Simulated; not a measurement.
**Run report: RuO₃, geometry relaxation**

The run: geometry relaxation of RuO₃. Method and program: B3LYP/def2-SVP, RKS, core potentials def2-SVP.

Figures and captions count atoms from 1; the log counts them from 0 in places.

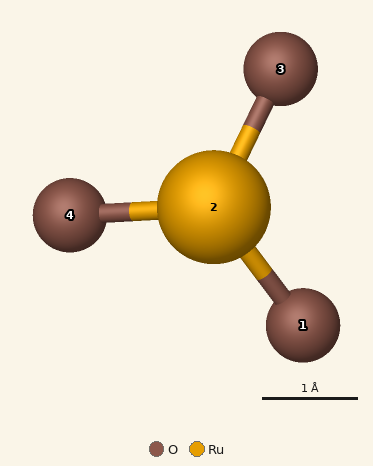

Figure 1. The input geometry (ball-and-stick view, seen on its broad side; atoms are numbered from 1 in the order of the input). Sticks mark near contacts. Bond lengths as drawn: O–Ru 1.66 Å.

### The input
```yaml
crystal:
  periodic: [false, false, false]
  atoms:
    - {symbol: O, position_ang: [-0.839900, -0.286700, 1.406400]}
    - {symbol: Ru, position_ang: [0.000000, 0.000000, 0.000000]}
    - {symbol: O, position_ang: [1.399200, -0.898800, -0.003100]}
    - {symbol: O, position_ang: [-0.938400, -0.430700, -1.303700]}
basis:
  gaussian: {orbitals: def2-SVP}
hamiltonian: {xc: {name: B3LYP}}
magnetization: {spin_polarized: false, initial_magnetization: 0}
relax: {}
```

Command:
```bash
dft run molecule.yaml --threads 1 --pin off --max-ram 3480MiB --events-out events.jsonl --progress --plain --runs-dir runs
```

### The program's output
```
The last accepted step is kept in runs//last_step.txt (removed where the run ends without a failure and the disk answers)
Functional definition: B3LYP
  name "B3LYP"
  parameter a0 = 0.2
  parameter ax = 0.72
  parameter ac = 0.81
  exchange = (1 - a0 - ax)*slater_x + ax*b88_x + a0*exact_x
  correlation = (1 - ac)*vwn_rpa_c + ac*lyp_c
779 factors; integrals over basis functions are off by at most 1.7e-4 eV
mean field evaluation 1: about -8698.9105 eV, gradient 1.0e2 eV
mean field evaluation 2: about -8543.2663 eV, gradient 2.8e2 eV
mean field evaluation 4: about -8716.2588 eV, gradient 1.3e1 eV
mean field evaluation 8: about -8716.5932 eV, gradient 1.3e-1 eV
mean field evaluation 16: about -8716.6587 eV, gradient 1.6e-4 eV
mean field -8716.65872836 eV, -320.3312999037 hartree, gradient 1.2e-5 eV, S^2 0.000000; 0 other end points of the search recorded, 0 dependent functions left out
the calculation of the forces begins
reference -8716.65897141 eV, -320.3313088355 hartree; 20, 20 occupied and 53, 53 virtual orbitals, 779 factors
relax step   1: F+E_penalty+E_count = -8716.65872836 eV  Δ(F+E_penalty+E_count) = +0.000e0 eV  max|allowed force component| = 2.188e0 eV/Å  Δτ_max = 0.0000 Å  (34 SCF iters, accepted)
these checks for a lower state are left out or cut short: starts, cluster_reference, orbital_swaps, neighbouring_geometries, increment
779 factors; integrals over basis functions are off by at most 1.5e-4 eV
mean field -8717.09933776 eV, -320.3474920004 hartree, gradient 1.7e-5 eV, S^2 0.000000; 0 other end points of the search recorded, 0 dependent functions left out
the calculation of the forces begins
reference -8717.09958571 eV, -320.3475011124 hartree; 20, 20 occupied and 53, 53 virtual orbitals, 779 factors
relax step   2: F+E_penalty+E_count = -8717.09933776 eV  Δ(F+E_penalty+E_count) = -4.406e-1 eV  max|allowed force component| = 1.344e0 eV/Å  Δτ_max = 0.1808 Å  (38 SCF iters, accepted)
these checks for a lower state are left out or cut short: starts, cluster_reference, orbital_swaps, neighbouring_geometries, increment
779 factors; integrals over basis functions are off by at most 1.7e-4 eV
mean field evaluation 32: about -8716.8664 eV, gradient 7.9e-3 eV
mean field -8716.93044959 eV, -320.3412854749 hartree, gradient 1.4e-5 eV, S^2 0.000000; 0 other end points of the search recorded, 0 dependent functions left out
the calculation of the forces begins
reference -8716.93069695 eV, -320.3412945651 hartree; 20, 20 occupied and 53, 53 virtual orbitals, 779 factors
relax step   3: F+E_penalty+E_count = -8716.93044959 eV  Δ(F+E_penalty+E_count) = +1.689e-1 eV  max|allowed force component| = 3.638e0 eV/Å  Δτ_max = 0.2000 Å  (45 SCF iters, rejected (line search))
these checks for a lower state are left out or cut short: starts, cluster_reference, orbital_swaps, neighbouring_geometries, increment
779 factors; integrals over basis functions are off by at most 1.6e-4 eV
mean field -8717.19889955 eV, -320.3511508287 hartree, gradient 1.2e-5 eV, S^2 0.000000; 0 other end points of the search recorded, 0 dependent functions left out
the calculation of the forces begins
reference -8717.19914784 eV, -320.3511599535 hartree; 20, 20 occupied and 53, 53 virtual orbitals, 779 factors
relax step   4: F+E_penalty+E_count = -8717.19889955 eV  Δ(F+E_penalty+E_count) = -9.956e-2 eV  max|allowed force component| = 4.294e-1 eV/Å  Δτ_max = 0.0975 Å  (41 SCF iters, accepted)
these checks for a lower state are left out or cut short: starts, cluster_reference, orbital_swaps, neighbouring_geometries, increment
779 factors; integrals over basis functions are off by at most 2.0e-4 eV
mean field -8717.22806226 eV, -320.3522225385 hartree, gradient 8.4e-6 eV, S^2 0.000000; 0 other end points of the search recorded, 0 dependent functions left out
the calculation of the forces begins
reference -8717.22831083 eV, -320.3522316735 hartree; 20, 20 occupied and 53, 53 virtual orbitals, 779 factors
relax step   5: F+E_penalty+E_count = -8717.22806226 eV  Δ(F+E_penalty+E_count) = -2.916e-2 eV  max|allowed force component| = 8.165e-2 eV/Å  Δτ_max = 0.1000 Å  (40 SCF iters, accepted)
these checks for a lower state are left out or cut short: starts, cluster_reference, orbital_swaps, neighbouring_geometries, increment
779 factors; integrals over basis functions are off by at most 2.0e-4 eV
mean field -8717.23008147 eV, -320.3522967432 hartree, gradient 2.3e-5 eV, S^2 0.000000; 0 other end points of the search recorded, 0 dependent functions left out
the calculation of the forces begins
reference -8717.23033015 eV, -320.3523058822 hartree; 20, 20 occupied and 53, 53 virtual orbitals, 779 factors
relax step   6: F+E_penalty+E_count = -8717.23008147 eV  Δ(F+E_penalty+E_count) = -2.019e-3 eV  max|allowed force component| = 3.594e-3 eV/Å  Δτ_max = 0.0357 Å  (34 SCF iters, accepted)
779 factors; integrals over basis functions are off by at most 2.0e-4 eV
mean field evaluation 64: about -8564.0147 eV, gradient 2.6e2 eV
```

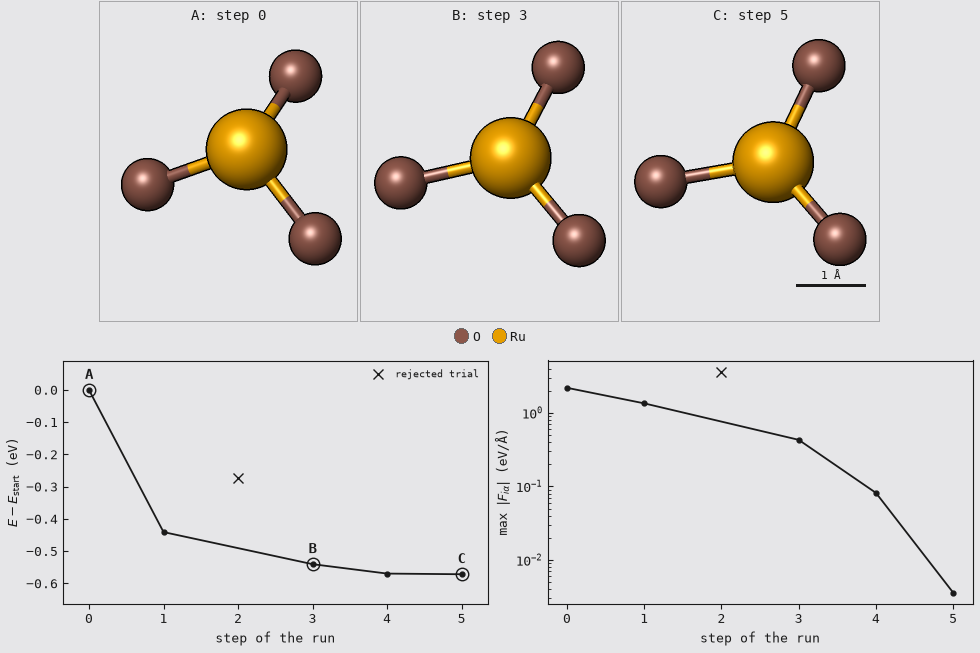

Figure 2. Frames of the relaxation (ball-and-stick view, seen at a tilt) above the curves, on which the letters mark them (the first geometry is step 0 here and step 1 in the log).

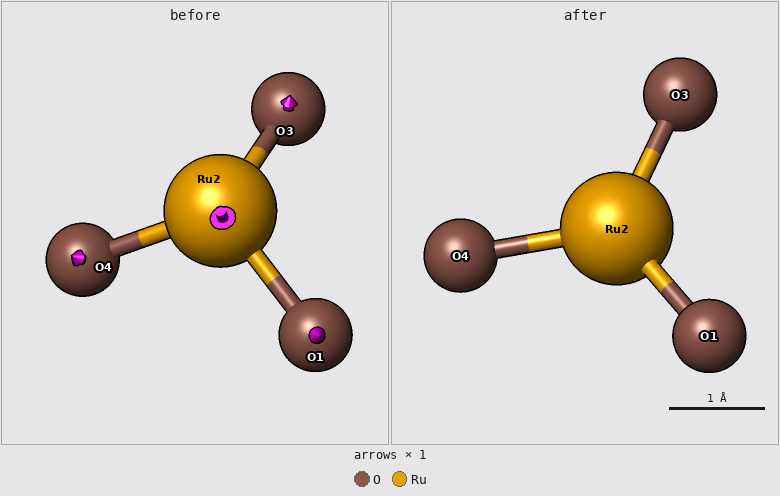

Figure 3. Before (left) and after (right) the relaxation, at one scale (ball-and-stick view, seen at a tilt). The pink arrows give the displacements, at true length. After 5 geometry steps the energy has fallen by 0.571 eV. Largest force component: 2.2 eV/Å at the start, 0.0036 eV/Å at the end. The line search rejected the trial step at point 2 (counted from 0) and went back. The atom that moves furthest after the best rigid fit is Ru2 (0.41 Å). Largest moves by element: Ru 0.41 Å, O 0.17 Å. Distances before and after: O1–Ru2 1.663 → 1.675 Å. Among the angles that change: O1–Ru2–O3 109.5° → 120.0°. (Atoms are counted from 1 in the order of the input.)

```
mean field -8717.23008147 eV, -320.3522967432 hartree, gradient 2.3e-5 eV, S^2 0.000000; 1 other end points of the search recorded, 0 dependent functions left out
the calculation of the forces begins
reference -8717.23033015 eV, -320.3523058822 hartree; 20, 20 occupied and 53, 53 virtual orbitals, 779 factors
Total energy: -8717.23033015 eV, -320.3523058822 hartree
Atom 0 at    -0.857075    -0.135414     1.491705 Å, force    -0.000547     0.001485     0.001518 eV/Å
Atom 1 at    -0.094373    -0.402333     0.024795 Å, force    -0.000767    -0.003594     0.000240 eV/Å
Atom 2 at     1.534616    -0.789228    -0.013848 Å, force     0.002039     0.000779    -0.000086 eV/Å
Atom 3 at    -0.962268    -0.289226    -1.403051 Å, force    -0.000725     0.001330    -0.001673 eV/Å
Dipole moment:     0.000306     0.001310    -0.000081 e Å
```

### Trajectory as extended XYZ (Å, eV, eV/Å), 6 frames, from step=1 to step=6
```
4
Properties=species:S:1:pos:R:3:forces:R:3 step=1 energy=-8716.65873
O    -0.8399   -0.2867    1.4064   -0.2514   0.8783   0.7679
Ru    0.0000    0.0000    0.0000   -0.5140  -2.1879   0.1333
O     1.3992   -0.8988   -0.0031    1.0739   0.5161  -0.0665
O    -0.9384   -0.4307   -1.3037   -0.3086   0.7935  -0.8348
4
Properties=species:S:1:pos:R:3:forces:R:3 step=2 energy=-8717.09934
O    -0.8687   -0.2131    1.4847    0.5115   0.3046  -0.8098
Ru   -0.0412   -0.1758    0.0108   -0.3155  -1.3445   0.0826
O     1.5040   -0.8617   -0.0089   -0.7639   0.6532  -0.0071
O    -0.9731   -0.3657   -1.3871    0.5680   0.3866   0.7343
4
Properties=species:S:1:pos:R:3:forces:R:3 step=3 energy=-8716.93045 accepted=F
O    -0.8339   -0.1552    1.4430   -1.7328   0.5140   3.2994
Ru   -0.0868   -0.3701    0.0228    0.0643   0.2717  -0.0149
O     1.4773   -0.7870   -0.0119    3.6384  -0.9543  -0.0817
O    -0.9356   -0.3039   -1.3543   -1.9699   0.1686  -3.2028
4
Properties=species:S:1:pos:R:3:forces:R:3 step=4 energy=-8717.19890
O    -0.8644   -0.1804    1.4887    0.1367   0.1067  -0.2073
Ru   -0.0634   -0.2705    0.0167   -0.1006  -0.4294   0.0265
O     1.5179   -0.8317   -0.0110   -0.1869   0.1952  -0.0036
O    -0.9692   -0.3336   -1.3947    0.1509   0.1275   0.1844
4
Properties=species:S:1:pos:R:3:forces:R:3 step=5 energy=-8717.22806
O    -0.8598   -0.1470    1.4924    0.0263   0.0202  -0.0400
Ru   -0.0862   -0.3677    0.0227   -0.0191  -0.0816   0.0051
O     1.5319   -0.8008   -0.0131   -0.0362   0.0373  -0.0007
O    -0.9650   -0.3008   -1.4023    0.0290   0.0242   0.0356
4
Properties=species:S:1:pos:R:3:forces:R:3 step=6 energy=-8717.23008
O    -0.8571   -0.1354    1.4917   -0.0005   0.0015   0.0015
Ru   -0.0944   -0.4023    0.0248   -0.0008  -0.0036   0.0002
O     1.5346   -0.7892   -0.0138    0.0020   0.0008  -0.0001
O    -0.9623   -0.2892   -1.4031   -0.0007   0.0013  -0.0017
```

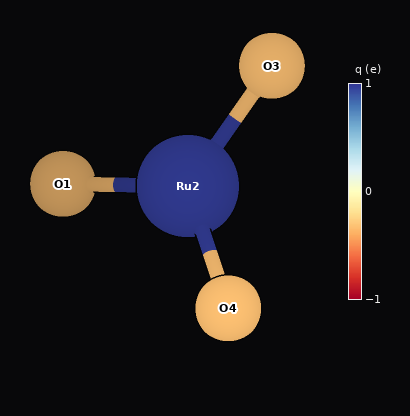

Figure 4. Mulliken charges, as the colour of each atom (ball-and-stick view, seen at a tilt; atoms are numbered from 1 in the order of the input). By element: O −0.32 and Ru +0.97 e.

### Summary

| quantity | value |
| --- | --- |
| outcome | converged |
| total energy | −320.352306 hartree |
| basis functions | 73 |
| largest force | 0.004 eV/Å |
| SCF solution under orbital rotations | stable |
| dipole moment | 0.01 D |
| hardware | 1 thread of Arm Neoverse V2, 24 GiB of memory available, shared host |
| wall time | 16 s |
| peak memory | 0.14 GiB |
